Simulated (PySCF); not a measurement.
Run report: CH9ClSi3, NMR shielding calculation

CH9ClSi3, SMILES [SiH3][SiH]([SiH3])CCl, computed with GIAO PBE0/pcSseg-1 NMR shielding, non-relativistic, gas phase (PySCF 2.14.0).

The geometry comes from this level: GFN2-xTB. Figures and captions count atoms from 1; the log counts them from 0 in places.

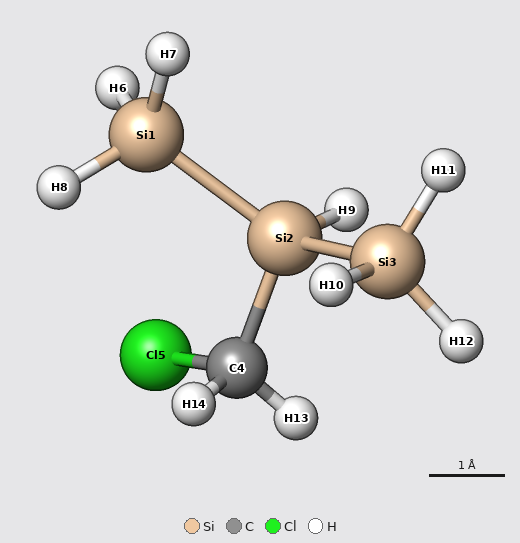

Figure 1. The structure (ball-and-stick view, seen at a tilt; atoms are numbered from 1 in the order of the input). Bond lengths as drawn: C–Cl 1.79 Å, C–H 1.09 Å, C–Si 1.93 Å, H–Si 1.46 to 1.48 Å and Si–Si 2.33 Å.

### Results in brief

```tsv
quantity	value
outcome	converged
total energy	−1371.554975 hartree
HOMO	−8.00 eV
LUMO	−0.79 eV
dipole moment	1.60 D
isotropic shielding, Si	419.6 to 466.9 ppm
isotropic shielding, C	154.0 ppm
isotropic shielding, Cl	876.6 ppm
isotropic shielding, H	27.5 to 28.8 ppm
hardware	1 CPU thread, shared host
wall time	23 s
peak memory	0.78 GiB
```

### Input
```
{"job": {"kind": "nmr", "xc": "PBE0", "basis": "pcSseg-1"}, "charge": 0, "multiplicity": 1}
Si    -2.003667     0.859454     0.199650
Si     0.046620     0.043068    -0.543465
Si     2.026256     0.983959     0.239984
C      0.102626    -1.829720    -0.096544
Cl    -1.404210    -2.612811    -0.654635
H     -3.096225     0.699624    -0.760614
H     -1.883963     2.295983     0.474167
H     -2.431385     0.222629     1.448351
H      0.083166     0.011821    -2.021086
H      2.038895     1.116755     1.700023
H      2.192162     2.333555    -0.302904
H      3.245078     0.245172    -0.102739
H      0.921240    -2.360288    -0.577251
H      0.162728    -2.009673     0.974897
```

The first line tells a small driver script what to run in PySCF; the rest is the geometry in Å.

Launch command:
```bash
OMP_NUM_THREADS=1 python <driver script> task.json out
```

### The program's output
```
coarse grid: 13168 points
cycle   1  E = -1371.5149514635  dE = -3.677e-02  |g| = 2.165e-01  |ddm| = 3.256e+00
cycle   2  E = -1371.5204743715  dE = -5.523e-03  |g| = 1.753e-01  |ddm| = 5.672e-01
cycle   3  E = -1371.5287649456  dE = -8.291e-03  |g| = 3.044e-02  |ddm| = 2.964e-01
cycle   4  E = -1371.5289662055  dE = -2.013e-04  |g| = 1.172e-02  |ddm| = 4.352e-02
cycle   5  E = -1371.5289973700  dE = -3.116e-05  |g| = 4.331e-03  |ddm| = 1.369e-02
cycle   6  E = -1371.5290023406  dE = -4.971e-06  |g| = 8.184e-04  |ddm| = 4.970e-03
final grid: 107080 points
cycle   7  E = -1371.5549691084  dE = -1.687e-05  |g| = 5.214e-03  |ddm| = 1.581e-02
cycle   8  E = -1371.5549646169  dE =  4.491e-06  |g| = 6.294e-03  |ddm| = 9.276e-03
cycle   9  E = -1371.5549746848  dE = -1.007e-05  |g| = 8.863e-04  |ddm| = 5.848e-03
cycle  10  E = -1371.5549748512  dE = -1.664e-07  |g| = 1.335e-04  |ddm| = 1.049e-03
cycle  11  E = -1371.5549748558  dE = -4.560e-09  |g| = 2.471e-05  |ddm| = 2.103e-04
cycle  12  E = -1371.5549748559  dE = -1.589e-10  |g| = 5.324e-06  |ddm| = 3.823e-05
```

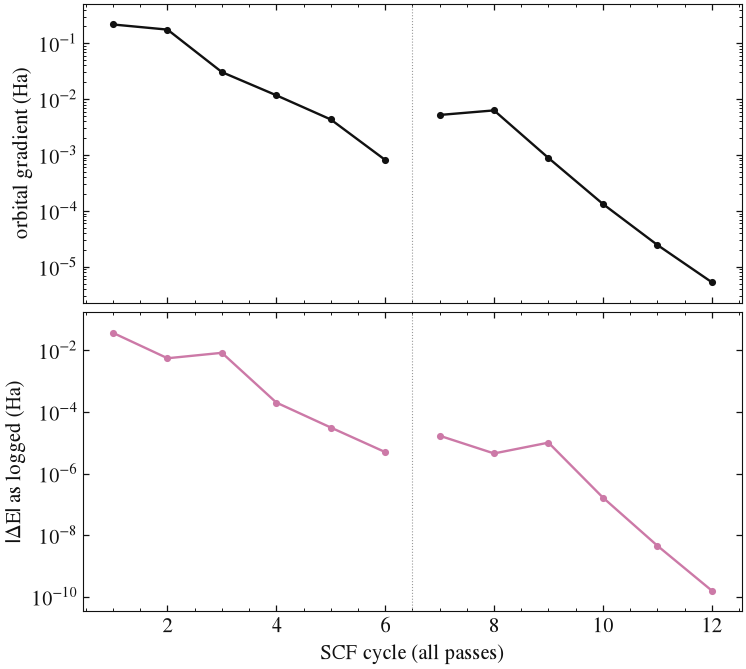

Figure 2. Convergence of the self-consistent field: orbital gradient and size of the energy change against the SCF cycle. The dotted line marks the change from a coarse to the final integration grid. The first 6 cycles use a coarse grid, the final grid takes over at cycle 7, and the field converges after 12 cycles in all.

```
converged SCF energy = -1371.5549748559

GIAO shielding tensors (ppm)
atom      isotropic    diamagn.    paramagn.     s11        s22        s33       span
  0 Si     463.712     879.514    -415.802    445.438    467.522    478.176     32.739
  1 Si     419.555     880.550    -460.995    371.437    411.904    475.325    103.888
  2 Si     466.858     880.135    -413.277    448.917    467.852    483.804     34.888
  3 C      153.960     252.053     -98.092    128.356    141.529    191.996     63.640
  4 Cl     876.645    1146.248    -269.603    754.375    789.945   1085.614    331.240
  5 H       27.913      28.365      -0.452     24.145     26.008     33.585      9.441
  6 H       28.337      28.826      -0.489     24.562     26.274     34.177      9.615
  7 H       28.156      28.808      -0.652     24.623     26.481     33.364      8.741
  8 H       27.498      29.548      -2.050     24.388     25.909     32.197      7.809
  9 H       28.337      29.183      -0.846     24.815     26.470     33.727      8.912
 10 H       28.310      28.833      -0.523     24.737     25.886     34.307      9.570
 11 H       28.241      28.983      -0.742     24.541     26.184     33.997      9.456
 12 H       28.493      30.230      -1.738     21.891     28.486     35.101     13.210
 13 H       28.785      31.028      -2.243     22.910     28.558     34.888     11.978
```

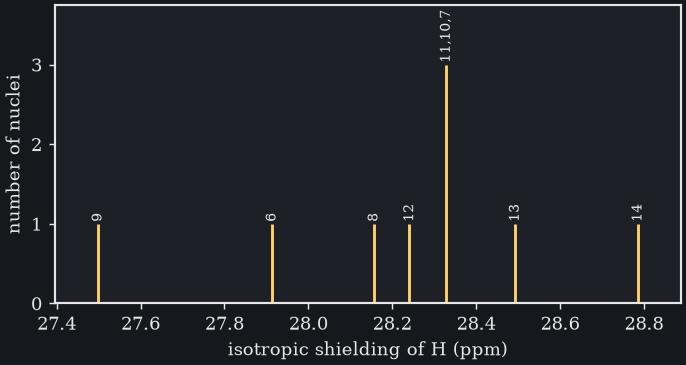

Figure 3. Isotropic shieldings of the hydrogen nuclei in this fixed geometry, labelled by atom number; shielding grows to the right, so chemical shift grows to the left. The least shielded is H9 (27.5 ppm), the most shielded H14 (28.8 ppm).

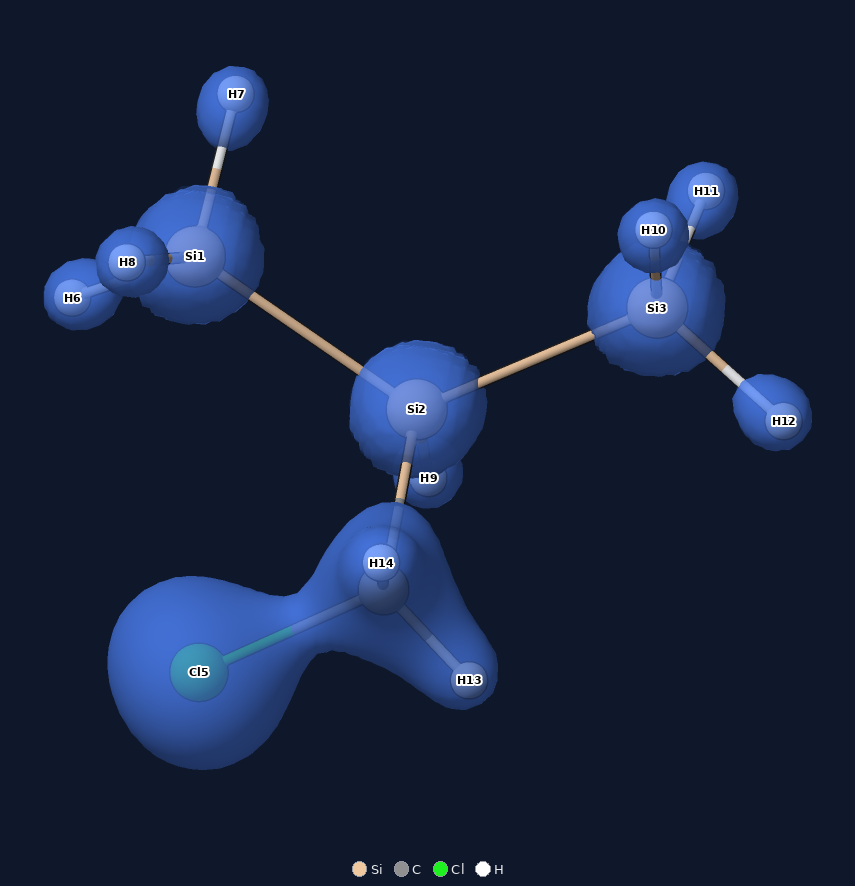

Figure 4. Isosurface of the electron density at 1 e/Å³ (blue), seen at a tilt. At this value the surface falls into eleven separate pieces. It is pinched off along the C–Si (1.93 Å) and Si–Si (2.33 Å) contacts. On the grid the lowest density along these lines, outside the cores, is 1.2 e/Å³ (C–Cl, 1.79 Å), 0.72 e/Å³ (C–Si, 1.93 Å), 0.64 e/Å³ (Si–Si, 2.33 Å) and 1.9 e/Å³ (C–H, 1.09 Å).

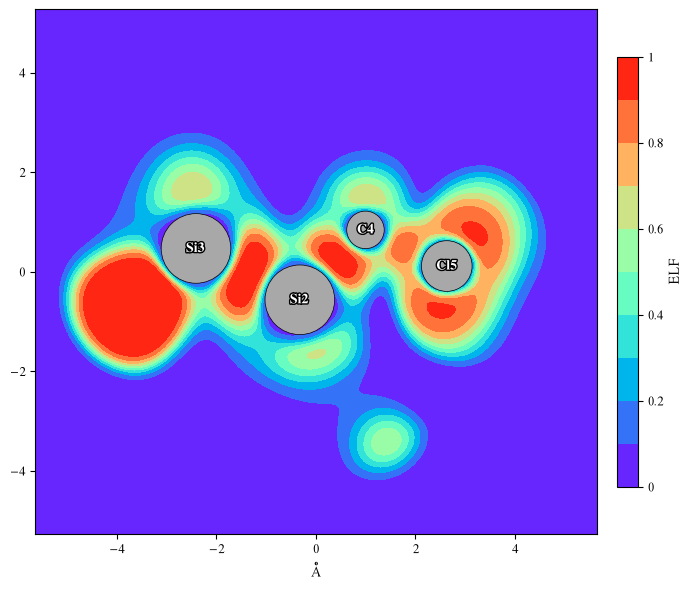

Figure 5. Electron localisation function on the plane of atoms Si2, C4 and Cl5. Grey discs, where drawn, cover atomic cores. The section cuts through Si, C and Cl sites. C–Cl (1.79 Å): the ELF peaks at about 0.90 between the atoms (a shared electron pair). Si–Si (2.33 Å): the ELF peaks at about 1 between the atoms (a covalent bond).

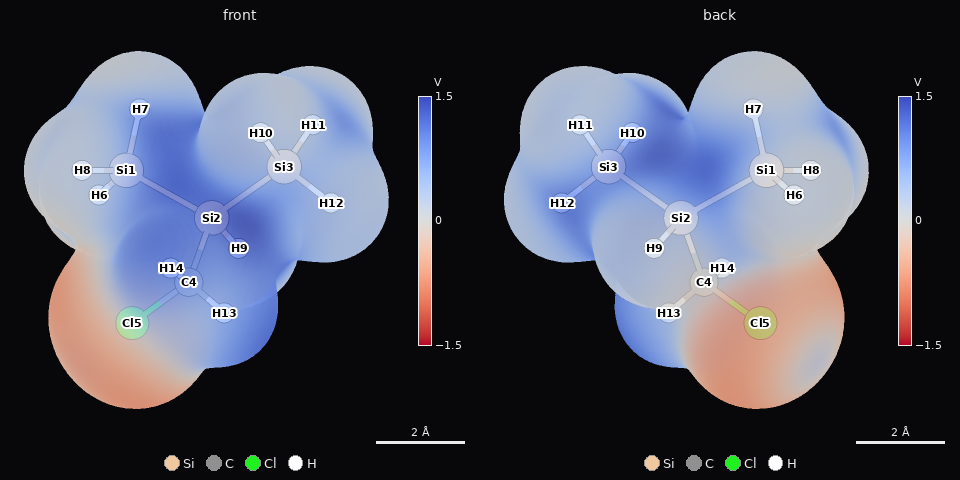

Figure 6. The molecular electrostatic potential painted on the density surface at 0.002 e/bohr³, seen at a tilt and from behind; the colour scale runs from red (negative) to blue (positive). A positive charge is drawn to the negative regions and a negative charge to the positive ones. Its dipole moment is 1.60 D.

Hardware: one thread of Arm Neoverse V1. The machine was shared with other jobs.
